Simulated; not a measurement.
# Li2O (111) on ZrC(111): work function and capacitance

Aim: how a film of Li2O (111) changes the work function of ZrC(111), and how thick it looks to a field.

Main program and level: unnamed code; plane-wave DFT, PBEsol, built-in PAW, in the first sound run; inputs show where later runs differ.

## (1) Starting point

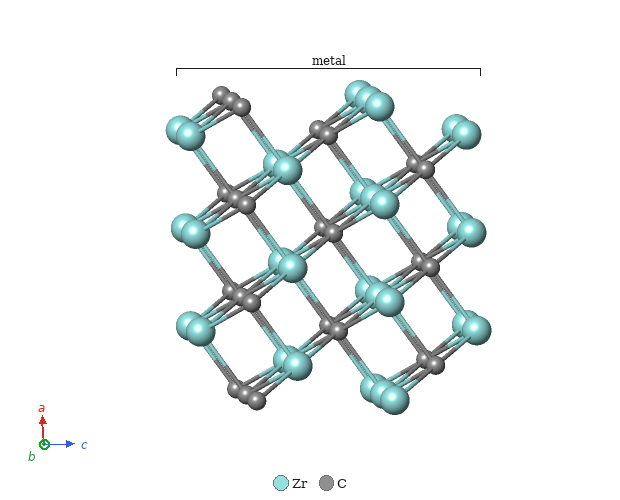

The starting structure, seen from the side, with the c axis across the page (zirconium light teal, carbon grey). 3×2×1 cells are drawn. Some periodic images of atoms are drawn too.

The cell holds 7 atoms: 4 Zr and 3 C. Its edges and angles: a = 3.267 Å, b = 3.267 Å, c = 26.253 Å, α = 90.0°, β = 90.0°, γ = 120.0°. Vacuum lies along c.

## (2) The bare metal

The metal alone, strained to the film's lattice, gives the work function from which the change is counted. The dipole correction removes the false field that a one-sided slab makes across the periodic vacuum, so each face gets a flat vacuum level of its own.

input.yaml reads:

```yaml
crystal:
  lattice:
    - [3.26683333, 0.0, 0.0]
    - [-1.63341666, 2.82916065, 0.0]
    - [0.0, 0.0, 26.2532156102]
  atoms:
    - { symbol: Zr, position: [0.66666667, 0.33333333, 0.3428151482] }
    - { symbol: C, position: [0.0, 0.0, 0.3952100988] }
    - { symbol: Zr, position: [0.33333333, 0.66666667, 0.4476050494] }
    - { symbol: C, position: [0.66666667, 0.33333333, 0.5] }
    - { symbol: Zr, position: [0.0, 0.0, 0.5523949506] }
    - { symbol: C, position: [0.33333333, 0.66666667, 0.6047899012] }
    - { symbol: Zr, position: [0.66666667, 0.33333333, 0.6571848518] }
kpoints:
  mp_grid: { grid: [12, 12, 1] }
hamiltonian:
  xc: pbesol
scf:
  occupations: { method: fermi_dirac, width: 0.1 }
  convergence: { dr2_threshold: 1.0e-09 }
efield:
  axis: 3
  dipole_correction: true
  ramp_position: 0.97
  ramp_width: 0.06
relax:
  f_tol: 0.01
  max_steps: 90
  constraints: [{ sites: [0, 1, 2] }]
output:
  write_potential: true
  write_density: true
  volumetric_format: npy
```

Launch:

```sh
$ dft run input.yaml --threads 4 --pin off --max-ram 6144MiB --backend cpu --events-out ev --progress --plain --runs-dir out
```

Numbers of over 12 decimals in the logs are rounded to 6 here.

What it wrote:

```text
Engine: dft, aarch64-unknown-linux-gnu
Pseudopotentials: kind: paw
Pseudopotential: Zr, paw, valence charge 12, recommended cutoff 420 eV (normal), Zr.paw
Pseudopotential: C, paw, valence charge 4, recommended cutoff 420 eV (normal), C.paw
Functional definition: PBEsol
  exchange = pbesol_x
  correlation = pbesol_c
Crystal: 7 atoms, lattice volume = 242.643 Å³
Basis set: ecut = 420 eV, 4803 PW (Γ), exchange–correlation on 48×48×360 points (8 copies of the dense FFT grid, shifted against one another)
Bands: 37, of which v1, the nominal top of the filled ones, is band 30 counted from 1 (29 counted from 0)
Symmetry: 6 space group operations
k-points: 19 of 144 (time reversal used)
Non-local potential: Zr, projectors of the file, l = 0: 3, l = 1: 2, l = 2: 2, l = 3: 2
Non-local potential: C, projectors of the file, l = 0: 2, l = 1: 2, l = 2: 1
PAW form: soft (Blöchl's): semilocal exchange-correlation on the pseudo side does not see the compensation charge
PAW frozen core: Zr, regenerated for the run's functional, and the local potential with it (the file was generated under x = pbe(κ = 0.804, μ = 0.219515), c = pbe(β = 0.066725))
PAW frozen core: C, regenerated for the run's functional, and the local potential with it (the file was generated under x = pbe(κ = 0.804, μ = 0.219515), c = pbe(β = 0.066725))
PAW one-centre angular grid: Zr, 590 points (default); XC on 64 Gauss nodes
PAW one-centre angular grid: C, 110 points (default); XC on 64 Gauss nodes
Initial density: superposition of atomic densities (neutral atoms: chi_scale 0, normalization atom), corrected by the library's trained network
Initial wavefunctions: pseudopotential atomic-orbital guess
Functional: x = pbesol(κ = 0.804, μ = 0.123457), c = pbesol(β = 0.046)
SCF iter   1: F=—  HF=-17258.028229 eV  |F-HF|=—  |Δ(HF+E_count)|=         —  Δρ=5.80e-3  dr2=7.64e-1  ethr=1.77e-3  p=0.000 e·Å  D=5.84e-14 V/Å  ΔV_dip=-0.00 eV  dr2_dipole=1.17e-6  V_vac-E_F(+/−)=4.73/4.73 eV  ⟨swp⟩=6.9  Hψ=3214  notcnv=0
efield: sawtooth ramp at fractional position 0.9700 (set: `efield.ramp_position`, or a place that a band, a saddle search or an elastic batch's reference lends), width 0.0600; the density the first Hamiltonian is built on has a dipole p = 0.000 e·Å; the dipole correction subtracts the counter field D = 5.84e-14 V/Å, which shifts the + side's vacuum level by -0.00 eV against the − side's; the planar-averaged density in the ramp window peaks in size at 1.7e-5 e/Å³
preconditioner: auto → LDOS  [metal: Δε(μ)=0.039 eV  Ē_g=5.859 eV  σ=0.100 eV  W_gap=0.10  n_scr=18 (ndim 8)  ℏωp=12.6 eV  f_vac=0.512  D(μ)=5.98/eV (n_scr^D=16)  β→1.0]
SCF iter   2: F=—  HF=-17257.977833 eV  |F-HF|=—  |Δ(HF+E_count)|=   5.04e-2  Δρ=2.98e-3  dr2=2.93e-2  ethr=1.27e-3  p=-0.000 e·Å  D=-6.34e-5 V/Å  ΔV_dip=0.00 eV  dr2_dipole=1.93e-6  V_vac-E_F(+/−)=4.44/4.44 eV  ⟨swp⟩=2.6  Hψ=1031  notcnv=0
SCF iter   3: F=—  HF=-17257.977003 eV  |F-HF|=—  |Δ(HF+E_count)|=   8.29e-4  Δρ=9.84e-4  dr2=3.99e-3  ethr=4.88e-5  p=-0.000 e·Å  D=-1.75e-5 V/Å  ΔV_dip=0.00 eV  dr2_dipole=1.85e-7  V_vac-E_F(+/−)=4.44/4.44 eV  ⟨swp⟩=2.0  Hψ=1140  notcnv=0
SCF iter   4: F=—  HF=-17257.976686 eV  |F-HF|=—  |Δ(HF+E_count)|=   3.18e-4  Δρ=3.06e-4  dr2=3.71e-4  ethr=6.65e-6  p=-0.000 e·Å  D=-8.51e-6 V/Å  ΔV_dip=0.00 eV  dr2_dipole=4.37e-9  V_vac-E_F(+/−)=4.42/4.42 eV  ⟨swp⟩=2.1  Hψ=1048  notcnv=0
SCF iter   5: F=—  HF=-17257.976733 eV  |F-HF|=—  |Δ(HF+E_count)|=   4.72e-5  Δρ=1.15e-4  dr2=5.16e-5  ethr=6.18e-7  p=-0.000 e·Å  D=-3.97e-6 V/Å  ΔV_dip=0.00 eV  dr2_dipole=9.80e-10  V_vac-E_F(+/−)=4.41/4.41 eV  ⟨swp⟩=2.2  Hψ=1126  notcnv=0
SCF iter   6: F=—  HF=-17257.976752 eV  |F-HF|=—  |Δ(HF+E_count)|=   1.92e-5  Δρ=3.71e-5  dr2=4.35e-6  ethr=8.61e-8  p=-0.000 e·Å  D=-1.09e-6 V/Å  ΔV_dip=0.00 eV  dr2_dipole=1.41e-9  V_vac-E_F(+/−)=4.41/4.41 eV  ⟨swp⟩=2.2  Hψ=1150  notcnv=0
SCF iter   7: F=—  HF=-17257.976602 eV  |F-HF|=—  |Δ(HF+E_count)|=   1.50e-4  Δρ=8.02e-6  dr2=3.02e-7  ethr=7.26e-9  p=-0.000 e·Å  D=-4.30e-7 V/Å  ΔV_dip=0.00 eV  dr2_dipole=7.45e-11  V_vac-E_F(+/−)=4.40/4.40 eV  ⟨swp⟩=2.6  Hψ=1293  notcnv=0
SCF iter   8: F=—  HF=-17257.976602 eV  |F-HF|=—  |Δ(HF+E_count)|=   1.89e-7  Δρ=2.76e-6  dr2=4.18e-8  ethr=5.03e-10  p=-0.000 e·Å  D=-2.18e-7 V/Å  ΔV_dip=0.00 eV  dr2_dipole=2.45e-13  V_vac-E_F(+/−)=4.40/4.40 eV  ⟨swp⟩=2.7  Hψ=1349  notcnv=0
SCF iter   9: F=—  HF=-17257.976602 eV  |F-HF|=—  |Δ(HF+E_count)|=   4.89e-8  Δρ=9.37e-7  dr2=4.23e-9  ethr=6.96e-11  p=-0.000 e·Å  D=-6.53e-8 V/Å  ΔV_dip=0.00 eV  dr2_dipole=9.46e-13  V_vac-E_F(+/−)=4.40/4.40 eV  ⟨swp⟩=2.9  Hψ=1240  notcnv=0
SCF iter  10: F=-17257.976602 eV  HF=-17257.976602 eV  |F-HF|=1.64e-10  |Δ(HF+E_count)|=   2.91e-9  Δρ=3.56e-7  dr2=6.45e-10  ethr=1.67e-12  p=-0.000 e·Å  D=-2.08e-8 V/Å  ΔV_dip=0.00 eV  dr2_dipole=2.09e-14  V_vac-E_F(+/−)=4.40/4.40 eV  ⟨swp⟩=8.7  Hψ=4521  notcnv=0
SCF 1 converged in 10 iterations: F = -17257.976602 eV  dr2 = 6.45e-10
  greatest PAW one-centre occupation: 0.997 electrons in one spin orbital (limit 2), on the Zr atom at site 6 (counted from 0), in its partial waves of l = 0
relax step   1: F+E_penalty+E_count = -17257.97660218 eV  Δ(F+E_penalty+E_count) = +0.000e0 eV  max|allowed force component| = 2.026e0 eV/Å  Δτ_max = 0.0000 Å  (10 SCF iters, accepted)
Initial density: handed on by an earlier stage of this run
Initial wavefunctions: those handed on with the density
iter 1 solved again at ethr=1.03e-3 eV; its pass at ethr=3.10e-3 eV (dr2=6.20e-1 eV) is discarded
SCF iter   1: F=—  HF=-17258.282097 eV  |F-HF|=—  |Δ(HF+E_count)|=         —  Δρ=8.60e-3  dr2=4.14e-1  ethr=1.03e-3  p=0.000 e·Å  D=1.07e-8 V/Å  ΔV_dip=-0.00 eV  dr2_dipole=7.31e-2  V_vac-E_F(+/−)=4.39/4.39 eV  ⟨swp⟩=1.2  Hψ=2642  notcnv=0
efield: sawtooth ramp at fractional position 0.9700 (set: `efield.ramp_position`, or a place that a band, a saddle search or an elastic batch's reference lends), width 0.0600; the density the first Hamiltonian is built on has a dipole p = 0.000 e·Å; the dipole correction subtracts the counter field D = 1.07e-8 V/Å, which shifts the + side's vacuum level by -0.00 eV against the − side's; the planar-averaged density in the ramp window peaks in size at 7.2e-7 e/Å³
preconditioner: auto → LDOS  [metal: Δε(μ)=0.009 eV  Ē_g=5.993 eV  σ=0.100 eV  W_gap=0.02  n_scr=18 (ndim 8)  ℏωp=12.6 eV  f_vac=0.524  D(μ)=5.60/eV (n_scr^D=16)  β→1.0]
[...]
SCF iter   9: F=—  HF=-17258.256495 eV  |F-HF|=—  |Δ(HF+E_count)|=   7.43e-8  Δρ=2.45e-6  dr2=4.16e-8  ethr=3.44e-10  p=-0.005 e·Å  D=-3.63e-3 V/Å  ΔV_dip=0.10 eV  dr2_dipole=9.98e-9  V_vac-E_F(+/−)=4.50/4.40 eV  ⟨swp⟩=2.3  Hψ=1059  notcnv=0
SCF iter  10: F=—  HF=-17258.256495 eV  |F-HF|=—  |Δ(HF+E_count)|=   3.05e-8  Δρ=1.17e-6  dr2=4.56e-9  ethr=6.93e-11  p=-0.005 e·Å  D=-3.64e-3 V/Å  ΔV_dip=0.10 eV  dr2_dipole=6.01e-10  V_vac-E_F(+/−)=4.50/4.40 eV  ⟨swp⟩=2.0  Hψ=980  notcnv=0
SCF iter  11: F=-17258.256495 eV  HF=-17258.256495 eV  |F-HF|=1.42e-9  |Δ(HF+E_count)|=   1.65e-8  Δρ=4.14e-7  dr2=5.53e-10  ethr=1.67e-12  p=-0.005 e·Å  D=-3.64e-3 V/Å  ΔV_dip=0.10 eV  dr2_dipole=2.74e-11  V_vac-E_F(+/−)=4.50/4.40 eV  ⟨swp⟩=9.2  Hψ=4640  notcnv=0
SCF 3 converged in 11 iterations: F = -17258.256495 eV  dr2 = 5.53e-10
relax step   3: F+E_penalty+E_count = -17258.25649470 eV  Δ(F+E_penalty+E_count) = -3.135e-2 eV  max|allowed force component| = 8.664e-1 eV/Å  Δτ_max = 0.1343 Å  (11 SCF iters, accepted)
[...]
relax step   4: F+E_penalty+E_count = -17258.27768481 eV  Δ(F+E_penalty+E_count) = -2.119e-2 eV  max|allowed force component| = 6.382e-2 eV/Å  Δτ_max = 0.0425 Å  (10 SCF iters, accepted)
[...]
relax step   5: F+E_penalty+E_count = -17258.27792471 eV  Δ(F+E_penalty+E_count) = -2.399e-4 eV  max|allowed force component| = 2.180e-2 eV/Å  Δτ_max = 0.0099 Å  (9 SCF iters, accepted)
SCF iter   1: F=—  HF=-17258.278120 eV  |F-HF|=—  |Δ(HF+E_count)|=         —  Δρ=1.11e-4  dr2=2.43e-4  ethr=3.96e-6  p=-0.005 e·Å  D=-3.46e-3 V/Å  ΔV_dip=0.09 eV  dr2_dipole=7.18e-5  V_vac-E_F(+/−)=4.49/4.40 eV  ⟨swp⟩=1.1  Hψ=1009  notcnv=0
efield: sawtooth ramp at fractional position 0.9700 (set: `efield.ramp_position`, or a place that a band, a saddle search or an elastic batch's reference lends), width 0.0600; the density the first Hamiltonian is built on has a dipole p = -0.005 e·Å; the dipole correction subtracts the counter field D = -3.46e-3 V/Å, which shifts the + side's vacuum level by +0.09 eV against the − side's; the planar-averaged density in the ramp window peaks in size at 6.4e-7 e/Å³
preconditioner: auto → LDOS  [metal: Δε(μ)=0.056 eV  Ē_g=5.970 eV  σ=0.100 eV  W_gap=0.14  n_scr=18 (ndim 8)  ℏωp=12.6 eV  f_vac=0.521  D(μ)=5.23/eV (n_scr^D=16)  β→1.0]
SCF iter   2: F=—  HF=-17258.278102 eV  |F-HF|=—  |Δ(HF+E_count)|=   1.74e-5  Δρ=7.59e-5  dr2=5.14e-5  ethr=4.05e-7  p=-0.005 e·Å  D=-3.48e-3 V/Å  ΔV_dip=0.09 eV  dr2_dipole=5.60e-9  V_vac-E_F(+/−)=4.50/4.40 eV  ⟨swp⟩=2.0  Hψ=1026  notcnv=0
SCF iter   3: F=—  HF=-17258.278102 eV  |F-HF|=—  |Δ(HF+E_count)|=   2.46e-7  Δρ=1.62e-5  dr2=2.59e-6  ethr=8.57e-8  p=-0.005 e·Å  D=-3.47e-3 V/Å  ΔV_dip=0.09 eV  dr2_dipole=2.38e-8  V_vac-E_F(+/−)=4.50/4.40 eV  ⟨swp⟩=2.0  Hψ=980  notcnv=0
SCF iter   4: F=—  HF=-17258.277953 eV  |F-HF|=—  |Δ(HF+E_count)|=   1.49e-4  Δρ=3.38e-6  dr2=6.48e-8  ethr=4.31e-9  p=-0.005 e·Å  D=-3.48e-3 V/Å  ΔV_dip=0.09 eV  dr2_dipole=4.61e-10  V_vac-E_F(+/−)=4.50/4.40 eV  ⟨swp⟩=3.1  Hψ=1105  notcnv=0
SCF iter   5: F=—  HF=-17258.277953 eV  |F-HF|=—  |Δ(HF+E_count)|=   3.09e-8  Δρ=1.46e-6  dr2=9.12e-9  ethr=1.08e-10  p=-0.005 e·Å  D=-3.48e-3 V/Å  ΔV_dip=0.09 eV  dr2_dipole=4.82e-13  V_vac-E_F(+/−)=4.50/4.40 eV  ⟨swp⟩=3.1  Hψ=1295  notcnv=0
SCF iter   6: F=—  HF=-17258.277953 eV  |F-HF|=—  |Δ(HF+E_count)|=   2.48e-8  Δρ=4.94e-7  dr2=1.31e-9  ethr=1.52e-11  p=-0.005 e·Å  D=-3.49e-3 V/Å  ΔV_dip=0.09 eV  dr2_dipole=2.33e-11  V_vac-E_F(+/−)=4.50/4.40 eV  ⟨swp⟩=2.1  Hψ=950  notcnv=0
SCF iter   7: F=-17258.277953 eV  HF=-17258.277953 eV  |F-HF|=3.02e-10  |Δ(HF+E_count)|=   2.94e-9  Δρ=1.42e-7  dr2=1.11e-10  ethr=1.67e-12  p=-0.005 e·Å  D=-3.49e-3 V/Å  ΔV_dip=0.09 eV  dr2_dipole=6.22e-14  V_vac-E_F(+/−)=4.50/4.40 eV  ⟨swp⟩=8.4  Hψ=4291  notcnv=0
SCF 6 converged in 7 iterations: F = -17258.277953 eV  dr2 = 1.11e-10
relax step   6: F+E_penalty+E_count = -17258.27795323 eV  Δ(F+E_penalty+E_count) = -2.852e-5 eV  max|allowed force component| = 5.568e-4 eV/Å  Δτ_max = 0.0016 Å  (7 SCF iters, accepted)
NSCF: frozen V_eff on 19 k-points
the band table was solved once a step of the walk had ended and its energy, with any forces and stress, was formed, with the checks that follow a solve (3142 applications of the Hamiltonian). They found nothing against the state; the energy, forces and stress were not computed again (output.eigenvalues in the input reference)
WARN: The output density's exchange-correlation potential varies sharply where the density is thin. Do not read a vacuum level from v_tot or v_xc, or from such a field of the output density. On a cell that repeats whose density bears no net charge and no dipole along the vacuum's axis use v_es (v_loc + v_h of the components); under efield.dipole_correction with no amplitude use v_es + v_field, which holds any externa [...]
SCF converged after 7 iterations
Free energy (F): -17258.277953 eV
Harris-Foulkes:  -17258.277953 eV  (|F-HF|=3.02e-10)
Internal energy: -17258.104744 eV  (E = F + TS)
E sigma→0 (E₀):  -17258.191348 eV
Entropy (-TS):   -0.173210 eV (-24.744 meV/atom)
Fermi energy:    3.698342 eV
Dipole field:    D = -0.003491 V/Å  (p = -0.004682 e·Å, saw-weighted, corrected)
Work function:   Φ+ = 4.4955 eV   Φ− = 4.4038 eV
Levels:          The Fermi level and band energies are counted from a zero that moves with the ramp; work functions are not
--- Per-component energies (eV) ---
  E_band       = -915.755523
  E_kinetic    = 1602.741110
  E_local      = -61565.899267  (includes V_loc(G=0)·N_el)
  E_nonlocal   = 402.414884
  E_hartree    = 29966.324731
  E_xc         = -789.004019
  E_vxc        = -944.722137  (∫ρ·V_xc dr)
  E_paw        = -11883.585177  (= ΣΔE_a)
  E_vpaw       = -342.925485  (= ΣTr[D̂ρ^β])
  E_aug_tail   = 0.000114  (compensation charges beyond the density's cutoff)
  E_efield     = 0.000008  (sawtooth field / dipole correction)
  E_vefield    = -0.015534  (∫n·V_field dr)
  E_ewald      = 25008.176689
  E_core_change = 0.726183  (= ΣΔE_core)
  E_smearing   = -0.173210  (= −TS)
  E_closure    = 0.000000  (closes the sum)
  Σ components = -17258.277953   (vs F -17258.277953, Δ=0.00e0)
--- Forces (eV/Å), atoms counted from 1 ---
  atom   1  Zr    -0.00000000     0.00000000     2.19797840
  atom   2  C     -0.00000000    -0.00000000    -1.76682474
  atom   3  Zr     0.00000000    -0.00000000    -0.43056319
  atom   4  C      0.00000000     0.00000000    -0.00028121
  atom   5  Zr    -0.00000000    -0.00000000    -0.00034084
  atom   6  C      0.00000000     0.00000000    -0.00053245
  atom   7  Zr     0.00000000     0.00000000     0.00055678
  max |Σ_I F_I| component: 7.24e-6 eV/Å
--- Band table (eV; the first three rows and the last of 19) ---
  k-point 0: bands = [... 26 lower, 2.6294, 2.6294, 3.0802, 3.2591, 4.0965, 4.6065, 4.6065, 5.4464, ... 3 higher]
  k-point 1: bands = [... 26 lower, 2.2120, 2.5748, 3.1397, 3.3003, 4.1008, 4.3632, 4.7428, 5.0496, ... 3 higher]
  k-point 2: bands = [... 26 lower, 1.7172, 2.4399, 3.0663, 3.3130, 3.5802, 4.4588, 4.6775, 5.1407, ... 3 higher]
  k-point 18: bands = [... 26 lower, 1.0670, 1.2684, 3.5930, 3.6718, 3.9542, 4.1576, 5.8747, 6.4728, ... 3 higher]
--- Relaxed structure (6 steps of the walk, 6 accepted, 0 SCFs on fresh bases) ---
  F+E_penalty+E_count = -17258.27795323 eV   max|allowed force component| = 5.568e-4 eV/Å
  atoms:
    - { symbol: Zr, position: [0.666667, 0.333333, 0.342815] }
    - { symbol: C, position: [5.2112509285377527e-17, 5.286776313154905e-17, 0.395210] }
    - { symbol: Zr, position: [0.333333, 0.666667, 0.447605] }
    - { symbol: C, position: [0.666667, 0.333333, 0.498947] }
    - { symbol: Zr, position: [5.211250928672238e-17, 5.28677631302042e-17, 0.547963] }
    - { symbol: C, position: [0.333333, 0.666667, 0.604916] }
    - { symbol: Zr, position: [0.666667, 0.333333, 0.647788] }
```

Wall time 26 s (4 threads of Arm Neoverse V1, shared host); peak memory 0.61 GiB; 100 s of CPU time.

The steps of the relaxation:

| step | energy less that of the first step (eV) | largest force component (eV/Å) |
| --- | --- | --- |
| 1 | 0.0000 | 2.0260 |
| 2 | -0.2485 | 1.2619 |
| 3 | -0.2799 | 0.8664 |
| 4 | -0.3011 | 0.0638 |
| 5 | -0.3013 | 0.0218 |
| 6 | -0.3014 | 0.0006 |

The run keeps the 6 symmetry operations that it works with, so distortions that break them were not tested.

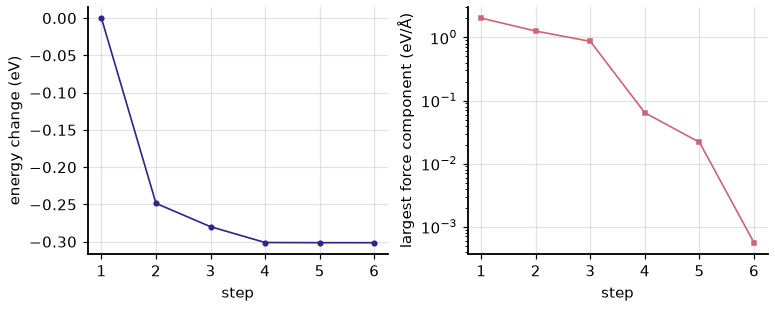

Energy and largest force along the relaxation.

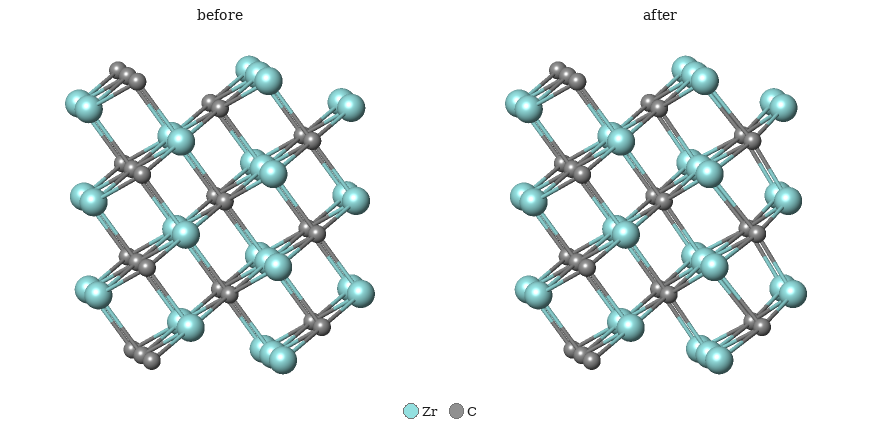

Before and after, at one scale.

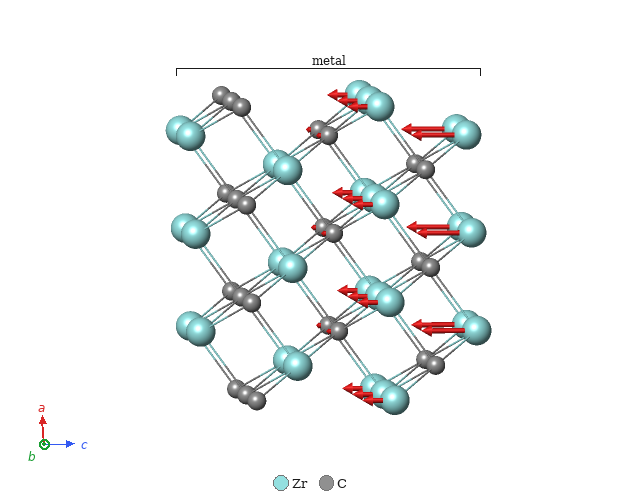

Displacements in the relaxation, exaggerated; the longest in the cell stands for 0.25 Å. 3×2×1 cells are drawn. Some periodic images of atoms are drawn too.

The atoms that moved most (Å):

```
atom     dx     dy      dz  length
 Zr7  0.000  0.000  -0.247   0.247
 Zr5  0.000  0.000  -0.116   0.116
  C4  0.000  0.000  -0.028   0.028
```

This step gave:

```yaml
energy_at_zero_smearing: -17258.1913 eV
work_function_upper_face: 4.496 eV
work_function_lower_face: 4.404 eV
dipole_along_the_normal: -0.004682 e·Å
step_between_the_vacuum_levels: 0.09167 eV
```

Running mean over 2.751 and then 2.667 Å of the planar mean; the ramp of the sawtooth is left out. Electron's electrostatic potential energy less the Fermi level against z:

```
z (Å)  electron's electrostatic potential energy less the Fermi level (eV)
    4                                                                 4.39
    5                                                                 4.28
    6                                                                 3.52
    7                                                                0.520
    8                                                                -4.02
    9                                                                -8.01
   10                                                                -9.54
   11                                                                -9.80
   12                                                                -9.99
   13                                                                -10.1
   14                                                                -10.2
   15                                                                -10.3
   16                                                                -10.3
   17                                                                -8.55
   18                                                                -4.28
   19                                                                0.508
   20                                                                 3.56
   21                                                                 4.36
   22                                                                 4.48
   23                                                                 4.49
```

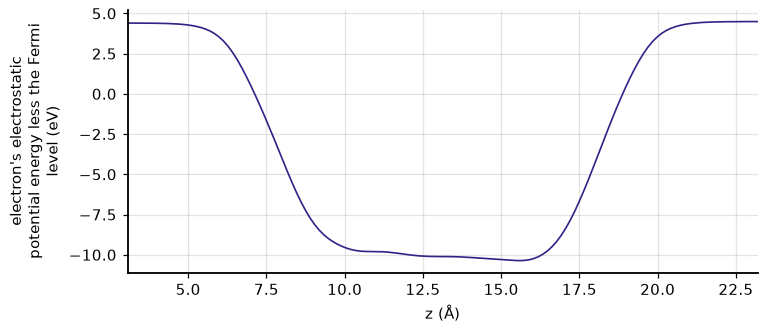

Electron's electrostatic potential energy less the Fermi level, plotted against z.

The relaxation took 6 steps and lowered the energy by 0.30 eV; the largest force on the free atoms ends at 5.6e-4 eV/Å.

The work function of the upper face is 4.50 eV.

(Part 1 of 4 ends here.)

[Logs are printed without paths, hosts, clocks, repeated set-up lines and the standing remarks that a program may print on its own settings, such as how far it seeks lower states.]

[Hosts, paths, dates, database ids (printed as entryN), source tags and the programs' standing remarks are cut or masked in the printed files.]

[Maps of the electrostatic potential energy from the program leave out the sawtooth potential of an applied field or a dipole correction, so their vacuum need not be flat; planar profiles and work functions include it.]
